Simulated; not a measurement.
Al12H3C: nudged elastic band (part 1 of 2)

Al12H3C (slab, 16 atoms in the cell), computed with DFT PBE, scalar-relativistic, plane waves, PAW, PAW set soft_1, no spin polarisation.

The run did not end well. The input holds or restrains some coordinates. It belongs to a series of runs on one base structure; here: band between the two ends. Figures and captions count atoms from 1; the log counts them from 0 in places.

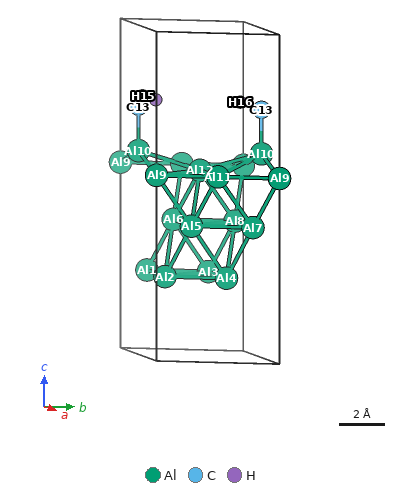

The input geometry (ball-and-stick view of the cell of the calculation, with the vacuum cut short, seen slightly off an axis; atoms are numbered from 1 in the order of the input).

Input file
```yaml
crystal:
  lattice:
    - [5.727565, 0.0, 0.0]
    - [2.863782, 4.960217, 0.0]
    - [0.0, 0.0, 16.676537]
  atoms:
    - { symbol: Al, position: [0.1666667, 0.1666667, 0.0599645] }
    - { symbol: Al, position: [0.6666667, 0.1666667, 0.0599645] }
    - { symbol: Al, position: [0.1666667, 0.6666667, 0.0599645] }
    - { symbol: Al, position: [0.6666667, 0.6666667, 0.0599645] }
    - { symbol: Al, position: [-0.1664908, 0.33322324, 0.20535979] }
    - { symbol: Al, position: [0.33426006, 0.33165265, 0.20557649] }
    - { symbol: Al, position: [-0.16789929, 0.83380922, 0.20565381] }
    - { symbol: Al, position: [0.33430665, 0.83395369, 0.20556132] }
    - { symbol: Al, position: [-4.392e-05, 0.00030232, 0.34731667] }
    - { symbol: Al, position: [0.50042174, -0.00031652, 0.39676632] }
    - { symbol: Al, position: [0.00036545, 0.49914907, 0.34734241] }
    - { symbol: Al, position: [0.50100606, 0.4996036, 0.34726931] }
    - { symbol: C, position: [0.50025306, -0.00023175, 0.51698759] }
    - { symbol: H, position: [0.59371548, 0.11335669, 0.54022716] }
    - { symbol: H, position: [0.29335071, 0.09314344, 0.5402908] }
    - { symbol: H, position: [0.6139915, -0.20720793, 0.54024819] }
basis:
  ecutwfc: 420.0
kpoints:
  mp_grid: { grid: [3, 3, 1] }
hamiltonian:
  xc: pbe
  pseudopotentials: { kind: paw, paw: { folder: soft_1 } }
scf:
  occupations: { method: fermi_dirac, width: 0.05 }
  lower_state_search: "off"
neb:
  images: 6
  f_tol: 0.05
  max_iterations: 21
  order_check: false
  climbing: immediate
  constraints: [{ sites: [0, 1, 2, 3] }]
  final_atoms:
    - { symbol: Al, position: [0.16666668, 0.16666666, 0.05996449] }
    - { symbol: Al, position: [0.66666668, 0.16666666, 0.05996449] }
    - { symbol: Al, position: [0.16666674, 0.66666663, 0.05996449] }
    - { symbol: Al, position: [0.66666673, 0.66666663, 0.05996449] }
    - { symbol: Al, position: [-0.15350977, 0.32854783, 0.19803102] }
    - { symbol: Al, position: [0.34141186, 0.33122605, 0.20150955] }
    - { symbol: Al, position: [-0.1849608, 0.84343042, 0.19162324] }
    - { symbol: Al, position: [0.34147565, 0.82943954, 0.20133129] }
    - { symbol: Al, position: [0.01201076, 0.00071231, 0.34429971] }
    - { symbol: Al, position: [0.5537691, -0.02756676, 0.34759474] }
    - { symbol: Al, position: [0.01166805, 0.48895567, 0.34471195] }
    - { symbol: Al, position: [0.51592523, 0.49325975, 0.33352611] }
    - { symbol: C, position: [0.23048412, 0.14156723, 0.41988531] }
    - { symbol: H, position: [1.05299392, -0.27246438, 0.26777708] }
    - { symbol: H, position: [0.23026173, 0.29413813, 0.46085785] }
    - { symbol: H, position: [0.21075042, 0.00010779, 0.4609532] }
```

Launched with:
```bash
dft run input.yaml --threads 1 --pin off --max-ram 3072MiB --backend cpu --events-out ev --progress --plain --runs-dir out
```

Log
```
Warning: neb: disabling space-group detection — the band's intermediate images generally break the endpoint symmetry, so no spatial operation reduces the k-mesh or symmetrises the density, except that a semilocal band can use its path's symmetry ahead of convergence; time reversal is kept, so that k and −k are solved as one point where they differ and the mesh holds both, and exact exchange and, on two spinor components, a DFT+U term hold to it where the run has them: on two components no moment then forms, and a state that bears one, which a typed moment (crystal.atoms[].spin; refused beside efield: under a hybrid functional) reaches, can lie lower, under hf by electronvolts; crystal.symmetry.detect: false (a key that needs symmetry detection or time reversal refuses this as the deck is read) with time_reversal: false beside it drops time reversal too
Engine: dft, aarch64-unknown-linux-gnu
Pseudopotentials: kind: paw
Pseudopotential: Al, paw, valence charge 3, recommended cutoff 420 eV (normal), [file]
Pseudopotential: C, paw, valence charge 4, recommended cutoff 420 eV (normal), [file]
Pseudopotential: H, paw, valence charge 1, recommended cutoff 420 eV (normal), [file]
Functional definition: PBE
  parameter kappa = 0.804
  parameter beta = 0.06672455060314922
  exchange = pbe_x(kappa = kappa, mu = beta*pi^2/3)
  correlation = pbe_c(beta = beta)
NEB image 0
Crystal: 16 atoms, lattice volume = 473.780 Å³
Basis set: ecut = 420 eV, 9343 PW (Γ), exchange–correlation on 80×80×240 points (8 copies of the dense FFT grid, shifted against one another)
Bands: 38, of which v1, the nominal top of the filled ones, is band 22 counted from 1 (21 counted from 0)
Symmetry: 1 space group operations
k-points: 5 of 9 (time reversal used)
Non-local potential: Al, projectors of the file, l = 0: 2, l = 1: 2, l = 2: 1
Non-local potential: C, projectors of the file, l = 0: 2, l = 1: 2, l = 2: 1
Non-local potential: H, projectors of the file, l = 0: 2, l = 1: 1
PAW form: soft (Blöchl's): semilocal exchange-correlation on the pseudo side does not see the compensation charge
PAW one-centre angular grid: Al, 110 points (default); XC on 64 Gauss nodes
PAW one-centre angular grid: C, 110 points (default); XC on 64 Gauss nodes
PAW one-centre angular grid: H, 110 points (default); XC on 64 Gauss nodes
Initial density: superposition of atomic densities (neutral atoms: chi_scale 0, normalization atom)
Initial wavefunctions: pseudopotential atomic-orbital guess
Functional: x = pbe(κ = 0.804, μ = 0.2195149727645171), c = pbe(β = 0.06672455060314922)
SCF iter   1: F=—  HF=-6751.176087 eV  |F-HF|=—  |Δ(HF+E_count)|=         —  Δρ=4.28e-2  dr2=1.70e1  ethr=3.10e-3  ⟨swp⟩=8.2  Hψ=1136  notcnv=0  defer=6
preconditioner: auto → LDOS  [metal: Δε(μ)=0.045 eV  Ē_g=7.224 eV  σ=0.050 eV  W_gap=0.22  n_scr=50 (ndim 8)  ℏωp=10.9 eV  f_vac=0.300  D(μ)=15.12/eV (n_scr^D=108)  β→1.0]
SCF iter   2: F=—  HF=-6749.660439 eV  |F-HF|=—  |Δ(HF+E_count)|=    1.52e0  Δρ=4.60e-2  dr2=1.78e1  ethr=3.10e-3  ⟨swp⟩=4.2  Hψ=591  notcnv=0  defer=35
SCF iter   3: F=—  HF=-6746.388821 eV  |F-HF|=—  |Δ(HF+E_count)|=    3.27e0  Δρ=6.29e-3  dr2=3.24e-1  ethr=3.10e-3  ⟨swp⟩=3.2  Hψ=478  notcnv=0  defer=35
SCF iter   4: F=—  HF=-6746.374094 eV  |F-HF|=—  |Δ(HF+E_count)|=   1.47e-2  Δρ=2.12e-3  dr2=9.59e-2  ethr=7.54e-4  ⟨swp⟩=2.4  Hψ=352  notcnv=0  defer=35
SCF iter   5: F=—  HF=-6746.366358 eV  |F-HF|=—  |Δ(HF+E_count)|=   7.74e-3  Δρ=1.05e-3  dr2=2.30e-2  ethr=2.23e-4  ⟨swp⟩=2.0  Hψ=212  notcnv=0  defer=35
SCF iter   6: F=—  HF=-6746.363639 eV  |F-HF|=—  |Δ(HF+E_count)|=   2.72e-3  Δρ=3.16e-4  dr2=1.65e-3  ethr=5.35e-5  ⟨swp⟩=2.2  Hψ=190  notcnv=0  defer=35
SCF iter   7: F=—  HF=-6746.363350 eV  |F-HF|=—  |Δ(HF+E_count)|=   2.89e-4  Δρ=1.18e-4  dr2=2.33e-4  ethr=3.85e-6  ⟨swp⟩=2.0  Hψ=288  notcnv=0  defer=35
SCF iter   8: F=—  HF=-6746.363336 eV  |F-HF|=—  |Δ(HF+E_count)|=   1.39e-5  Δρ=4.59e-5  dr2=8.41e-5  ethr=5.43e-7  ⟨swp⟩=2.8  Hψ=267  notcnv=0  defer=35
SCF iter   9: F=—  HF=-6746.363292 eV  |F-HF|=—  |Δ(HF+E_count)|=   4.41e-5  Δρ=2.29e-5  dr2=2.09e-5  ethr=1.96e-7  ⟨swp⟩=1.0  Hψ=187  notcnv=0  defer=35
SCF iter  10: F=—  HF=-6746.363290 eV  |F-HF|=—  |Δ(HF+E_count)|=   1.89e-6  Δρ=6.46e-6  dr2=2.10e-6  ethr=4.87e-8  ⟨swp⟩=2.8  Hψ=233  notcnv=0  defer=35
SCF iter  11: F=—  HF=-6746.363290 eV  |F-HF|=—  |Δ(HF+E_count)|=   4.86e-8  Δρ=3.51e-6  dr2=8.50e-7  ethr=4.88e-9  ⟨swp⟩=1.0  Hψ=155  notcnv=0  defer=35
SCF iter  12: F=-6746.363290 eV  HF=-6746.363290 eV  |F-HF|=3.69e-8  |Δ(HF+E_count)|=   6.08e-8  Δρ=1.46e-6  dr2=4.72e-8  ethr=2.33e-10  ⟨swp⟩=3.4  Hψ=670  notcnv=0
SCF 1 converged in 12 iterations: F = -6746.363290 eV  dr2 = 4.72e-8
  greatest PAW one-centre occupation: 0.652 electrons in one spin orbital (limit 2), on the C atom at site 12 (counted from 0), in its partial waves of l = 0
NSCF: frozen V_eff on 5 k-points
NEB image 7
SCF iter   1: F=—  HF=-6750.102599 eV  |F-HF|=—  |Δ(HF+E_count)|=         —  Δρ=4.24e-2  dr2=1.98e1  ethr=3.10e-3  ⟨swp⟩=8.4  Hψ=1185  notcnv=0  defer=5
preconditioner: auto → LDOS  [metal: Δε(μ)=0.045 eV  Ē_g=7.544 eV  σ=0.050 eV  W_gap=0.22  n_scr=50 (ndim 8)  ℏωp=10.9 eV  f_vac=0.372  D(μ)=7.23/eV (n_scr^D=38)  β→1.0]
SCF iter   2: F=—  HF=-6746.620115 eV  |F-HF|=—  |Δ(HF+E_count)|=    3.48e0  Δρ=2.64e-2  dr2=8.18e0  ethr=3.10e-3  ⟨swp⟩=7.0  Hψ=677  notcnv=0  defer=39
SCF iter   3: F=—  HF=-6745.201747 eV  |F-HF|=—  |Δ(HF+E_count)|=    1.42e0  Δρ=4.27e-3  dr2=2.68e-1  ethr=3.10e-3  ⟨swp⟩=6.4  Hψ=593  notcnv=0  defer=26
SCF iter   4: F=—  HF=-6745.154609 eV  |F-HF|=—  |Δ(HF+E_count)|=   4.71e-2  Δρ=1.60e-3  dr2=3.53e-2  ethr=6.23e-4  ⟨swp⟩=3.2  Hψ=345  notcnv=0  defer=30
SCF iter   5: F=—  HF=-6745.150950 eV  |F-HF|=—  |Δ(HF+E_count)|=   3.66e-3  Δρ=5.14e-4  dr2=5.17e-3  ethr=8.21e-5  ⟨swp⟩=2.2  Hψ=358  notcnv=0  defer=32
SCF iter   6: F=—  HF=-6745.150677 eV  |F-HF|=—  |Δ(HF+E_count)|=   2.73e-4  Δρ=2.26e-4  dr2=9.56e-4  ethr=1.20e-5  ⟨swp⟩=2.8  Hψ=276  notcnv=0  defer=32
SCF iter   7: F=—  HF=-6745.150511 eV  |F-HF|=—  |Δ(HF+E_count)|=   1.66e-4  Δρ=1.04e-4  dr2=2.94e-4  ethr=2.22e-6  ⟨swp⟩=2.6  Hψ=250  notcnv=0  defer=32
SCF iter   8: F=—  HF=-6745.150488 eV  |F-HF|=—  |Δ(HF+E_count)|=   2.34e-5  Δρ=3.72e-5  dr2=2.37e-5  ethr=6.84e-7  ⟨swp⟩=2.4  Hψ=240  notcnv=0  defer=32
SCF iter   9: F=—  HF=-6745.150439 eV  |F-HF|=—  |Δ(HF+E_count)|=   4.87e-5  Δρ=1.19e-5  dr2=3.33e-6  ethr=5.52e-8  ⟨swp⟩=2.2  Hψ=272  notcnv=0  defer=32
SCF iter  10: F=—  HF=-6745.150440 eV  |F-HF|=—  |Δ(HF+E_count)|=   3.95e-7  Δρ=4.24e-6  dr2=3.33e-7  ethr=7.75e-9  ⟨swp⟩=2.2  Hψ=255  notcnv=0  defer=32
SCF iter  11: F=-6745.150440 eV  HF=-6745.150440 eV  |F-HF|=3.73e-8  |Δ(HF+E_count)|=   9.37e-8  Δρ=1.50e-6  dr2=5.81e-8  ethr=2.33e-10  ⟨swp⟩=5.2  Hψ=633  notcnv=0
SCF 2 converged in 11 iterations: F = -6745.150440 eV  dr2 = 5.81e-8
  greatest PAW one-centre occupation: 0.649 electrons in one spin orbital (limit 2), on the C atom at site 12 (counted from 0), in its partial waves of l = 0
NSCF: frozen V_eff on 5 k-points
[...]
NEB end point (image 0): max|allowed force component| = 2.697e-2 eV/Å (the criterion of neb.relax_end_points is 1.000e-2)
NEB end point (image 7): max|allowed force component| = 2.051e-2 eV/Å (the criterion of neb.relax_end_points is 1.000e-2)
NEB image 1
preconditioner: auto → LDOS  [metal: Δε(μ)=0.020 eV  Ē_g=7.266 eV  σ=0.050 eV  W_gap=0.10  n_scr=50 (ndim 8)  ℏωp=10.9 eV  f_vac=0.315  D(μ)=16.02/eV (n_scr^D=120)  β→1.0]
  greatest PAW one-centre occupation: 0.661 electrons in one spin orbital (limit 2), on the C atom at site 12 (counted from 0), in its partial waves of l = 0
NEB image 2
preconditioner: auto → LDOS  [metal: Δε(μ)=0.089 eV  Ē_g=7.162 eV  σ=0.050 eV  W_gap=0.41  n_scr=50 (ndim 8)  ℏωp=10.9 eV  f_vac=0.328  D(μ)=10.11/eV (n_scr^D=52)  β→1.0]
  greatest PAW one-centre occupation: 0.690 electrons in one spin orbital (limit 2), on the C atom at site 12 (counted from 0), in its partial waves of l = 0
NEB image 3
preconditioner: auto → LDOS  [metal: Δε(μ)=0.057 eV  Ē_g=7.317 eV  σ=0.050 eV  W_gap=0.27  n_scr=50 (ndim 8)  ℏωp=10.9 eV  f_vac=0.340  D(μ)=10.53/eV (n_scr^D=64)  β→1.0]
  greatest PAW one-centre occupation: 0.711 electrons in one spin orbital (limit 2), on the C atom at site 12 (counted from 0), in its partial waves of l = 0
NEB image 4
preconditioner: auto → LDOS  [metal: Δε(μ)=0.065 eV  Ē_g=7.493 eV  σ=0.050 eV  W_gap=0.31  n_scr=50 (ndim 8)  ℏωp=10.9 eV  f_vac=0.349  D(μ)=6.86/eV (n_scr^D=38)  β→1.0]
  greatest PAW one-centre occupation: 0.702 electrons in one spin orbital (limit 2), on the C atom at site 12 (counted from 0), in its partial waves of l = 0
NEB image 5
preconditioner: auto → LDOS  [metal: Δε(μ)=0.066 eV  Ē_g=7.549 eV  σ=0.050 eV  W_gap=0.30  n_scr=50 (ndim 8)  ℏωp=10.9 eV  f_vac=0.358  D(μ)=5.65/eV (n_scr^D=24)  β→1.0]
  greatest PAW one-centre occupation: 0.687 electrons in one spin orbital (limit 2), on the C atom at site 12 (counted from 0), in its partial waves of l = 0
NEB image 6
preconditioner: auto → LDOS  [metal: Δε(μ)=0.043 eV  Ē_g=7.532 eV  σ=0.050 eV  W_gap=0.20  n_scr=50 (ndim 8)  ℏωp=10.9 eV  f_vac=0.365  D(μ)=7.32/eV (n_scr^D=38)  β→1.0]
  greatest PAW one-centre occupation: 0.664 electrons in one spin orbital (limit 2), on the C atom at site 12 (counted from 0), in its partial waves of l = 0
NEB iter   1: max|band force component| = 1.305e1 eV/Å  barrier→ = 4.7635 eV  barrier← = 3.5507 eV  CI = image 5  Δτ_max = 0.2000 Å  (88 SCF iters)
NEB image 1
Initial density: handed on by an earlier stage of this run
Initial wavefunctions: those handed on with the density
preconditioner: auto → LDOS  [metal: Δε(μ)=0.060 eV  Ē_g=7.136 eV  σ=0.050 eV  W_gap=0.27  n_scr=50 (ndim 8)  ℏωp=11.2 eV  f_vac=0.368  D(μ)=15.71/eV (n_scr^D=108)  β→1.0]
  greatest PAW one-centre occupation: 0.656 electrons in one spin orbital (limit 2), on the C atom at site 12 (counted from 0), in its partial waves of l = 0
NEB image 2
preconditioner: auto → LDOS  [metal: Δε(μ)=0.009 eV  Ē_g=7.048 eV  σ=0.050 eV  W_gap=0.04  n_scr=50 (ndim 8)  ℏωp=11.2 eV  f_vac=0.379  D(μ)=13.03/eV (n_scr^D=82)  β→1.0]
  greatest PAW one-centre occupation: 0.667 electrons in one spin orbital (limit 2), on the C atom at site 12 (counted from 0), in its partial waves of l = 0
NEB image 3
preconditioner: auto → LDOS  [insulator: Δε(μ)=0.165 eV  Ē_g=6.966 eV  σ=0.050 eV  W_gap=0.62  n_scr=50 (ndim 8)  ℏωp=11.2 eV  f_vac=0.382  D(μ)=4.26/eV (n_scr^D=12)  ε∞_Penn≈3.6  β→1.0]
  greatest PAW one-centre occupation: 0.673 electrons in one spin orbital (limit 2), on the C atom at site 12 (counted from 0), in its partial waves of l = 0
NEB image 4
preconditioner: auto → LDOS  [insulator: Δε(μ)=0.151 eV  Ē_g=7.138 eV  σ=0.050 eV  W_gap=0.53  n_scr=50 (ndim 8)  ℏωp=11.2 eV  f_vac=0.399  D(μ)=4.20/eV (n_scr^D=6)  ε∞_Penn≈3.5  β→1.0]
  greatest PAW one-centre occupation: 0.670 electrons in one spin orbital (limit 2), on the C atom at site 12 (counted from 0), in its partial waves of l = 0
NEB image 5
preconditioner: auto → LDOS  [metal: Δε(μ)=0.059 eV  Ē_g=7.327 eV  σ=0.050 eV  W_gap=0.28  n_scr=50 (ndim 8)  ℏωp=11.2 eV  f_vac=0.404  D(μ)=5.79/eV (n_scr^D=36)  β→1.0]
  greatest PAW one-centre occupation: 0.684 electrons in one spin orbital (limit 2), on the C atom at site 12 (counted from 0), in its partial waves of l = 0
NEB image 6
preconditioner: auto → LDOS  [metal: Δε(μ)=0.098 eV  Ē_g=7.282 eV  σ=0.050 eV  W_gap=0.40  n_scr=50 (ndim 8)  ℏωp=11.2 eV  f_vac=0.404  D(μ)=5.65/eV (n_scr^D=24)  β→1.0]
  greatest PAW one-centre occupation: 0.655 electrons in one spin orbital (limit 2), on the C atom at site 12 (counted from 0), in its partial waves of l = 0
NEB iter   2: max|band force component| = 7.707e0 eV/Å  barrier→ = 4.3734 eV  barrier← = 3.1606 eV  CI = image 5  Δτ_max = 0.2000 Å  (52 SCF iters)
[... from here on the SCF iterations and repeated set-up lines of each step are left out, up to the last step ...]
NEB image 1
NEB image 2
NEB image 3
NEB image 4
NEB image 5
NEB image 6
NEB iter   3: max|band force component| = 6.927e0 eV/Å  barrier→ = 3.6145 eV  barrier← = 2.4017 eV  CI = image 5  Δτ_max = 0.2000 Å  (50 SCF iters)
NEB image 1
NEB image 2
NEB image 3
NEB image 4
NEB image 5
NEB image 6
NEB iter   4: max|band force component| = 6.076e0 eV/Å  barrier→ = 3.2097 eV  barrier← = 1.9968 eV  CI = image 5  Δτ_max = 0.2000 Å  (47 SCF iters)
NEB image 1
NEB image 2
NEB image 3
NEB image 4
NEB image 5
NEB image 6
NEB iter   5: max|band force component| = 4.922e0 eV/Å  barrier→ = 2.8249 eV  barrier← = 1.6120 eV  CI = image 5  Δτ_max = 0.2000 Å  (48 SCF iters)
NEB image 1
NEB image 2
NEB image 3
NEB image 4
NEB image 5
NEB image 6
NEB iter   6: max|band force component| = 3.375e0 eV/Å  barrier→ = 2.2984 eV  barrier← = 1.0855 eV  CI = image 5  Δτ_max = 0.2000 Å  (49 SCF iters)
NEB image 1
NEB image 2
NEB image 3
NEB image 4
NEB image 5
NEB image 6
NEB iter   7: max|band force component| = 2.439e0 eV/Å  barrier→ = 2.0809 eV  barrier← = 0.8680 eV  CI = image 5  Δτ_max = 0.2000 Å  (51 SCF iters)
NEB image 1
NEB image 2
NEB image 3
NEB image 4
NEB image 5
NEB image 6
NEB iter   8: max|band force component| = 1.170e0 eV/Å  barrier→ = 1.8277 eV  barrier← = 0.6148 eV  CI = image 5  Δτ_max = 0.2000 Å  (48 SCF iters)
NEB image 1
NEB image 2
NEB image 3
NEB image 4
NEB image 5
NEB image 6
NEB iter   9: max|band force component| = 5.043e-1 eV/Å  barrier→ = 1.7275 eV  barrier← = 0.5147 eV  CI = image 5  Δτ_max = 0.2000 Å  (46 SCF iters)
NEB image 1
NEB image 2
NEB image 3
NEB image 4
NEB image 5
NEB image 6
NEB iter  10: max|band force component| = 5.154e-1 eV/Å  barrier→ = 1.5898 eV  barrier← = 0.3769 eV  CI = image 5  Δτ_max = 0.2000 Å  (47 SCF iters)
NEB image 1
NEB image 2
NEB image 3
NEB image 4
NEB image 5
NEB image 6
NEB iter  11: max|band force component| = 5.279e-1 eV/Å  barrier→ = 1.4632 eV  barrier← = 0.2504 eV  CI = image 5  Δτ_max = 0.1990 Å  (48 SCF iters)
NEB image 1
NEB image 2
NEB image 3
NEB image 4
NEB image 5
NEB image 6
NEB iter  12: max|band force component| = 5.917e-1 eV/Å  barrier→ = 1.3992 eV  barrier← = 0.1863 eV  CI = image 5  Δτ_max = 0.1764 Å  (47 SCF iters)
NEB image 1
NEB image 2
NEB image 3
NEB image 4
NEB image 5
NEB image 6
NEB iter  13: max|band force component| = 4.234e-1 eV/Å  barrier→ = 1.4292 eV  barrier← = 0.2163 eV  CI = image 5  Δτ_max = 0.2000 Å  (43 SCF iters)
NEB image 1
NEB image 2
NEB image 3
NEB image 4
NEB image 5
NEB image 6
NEB iter  14: max|band force component| = 2.650e-1 eV/Å  barrier→ = 1.4092 eV  barrier← = 0.1964 eV  CI = image 5  Δτ_max = 0.2000 Å  (49 SCF iters)
NEB image 1
NEB image 2
NEB image 3
NEB image 4
NEB image 5
NEB image 6
NEB iter  15: max|band force component| = 4.036e-1 eV/Å  barrier→ = 1.3856 eV  barrier← = 0.1727 eV  CI = image 5  Δτ_max = 0.1040 Å  (44 SCF iters)
NEB image 1
NEB image 2
NEB image 3
NEB image 4
NEB image 5
NEB image 6
NEB iter  16: max|band force component| = 1.646e-1 eV/Å  barrier→ = 1.3537 eV  barrier← = 0.1409 eV  CI = image 5  Δτ_max = 0.1993 Å  (44 SCF iters)
NEB image 1
NEB image 2
NEB image 3
NEB image 4
```

Cost: a run of the PBE path search behind this (16 atoms in its input) lasted 15 min of wall time on one thread of Arm Neoverse V2, with a peak memory of 0.7 GiB. The host was shared with other jobs. The program was a development build.
